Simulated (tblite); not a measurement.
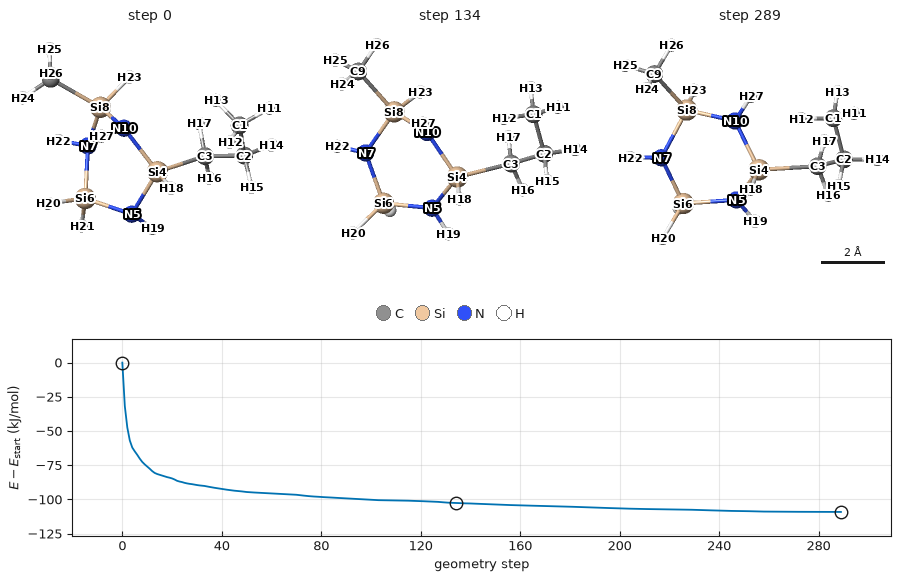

Frames of a relaxation of C4H17N3Si3, marked on the history of the run. A ball-and-stick model, seen at a tilt.

All numbers below come from GFN2-xTB geometry optimisation, gas phase in tblite 0.8.0. 

**What happens along the run?**

The largest move after the best rigid fit is that of H27, 2.37 Å. Largest moves by element: H 2.37 Å, N 1.28 Å, C 0.58 Å, Si 0.52 Å. Among the contacts that change: Si6–N7 1.797 → 1.723 Å, Si4–N5 1.791 → 1.728 Å, N5–Si6 1.783 → 1.722 Å, N7–H22 1.059 → 1.005 Å. Among the angles between lasting bonds that change: Si4–N10–Si8 113.6° → 126.0°, Si4–N5–Si6 113.5° → 125.5°, Si6–N7–H22 105.1° → 116.0°. Among other motions, torsion angles change about Si8–C9 by about 35°, C1–C2 by about 30°, C3–Si4 by about 25°. Over 289 geometry steps the energy falls by 109.1 kJ/mol. The run took 12 s on 1 thread of AMD EPYC (shared host). From step 0 to 134: H24 moves most (1.66 Å), energy −102.6 kJ/mol. From step 134 to 289: H27 moves most (1.74 Å), energy −6.51 kJ/mol.
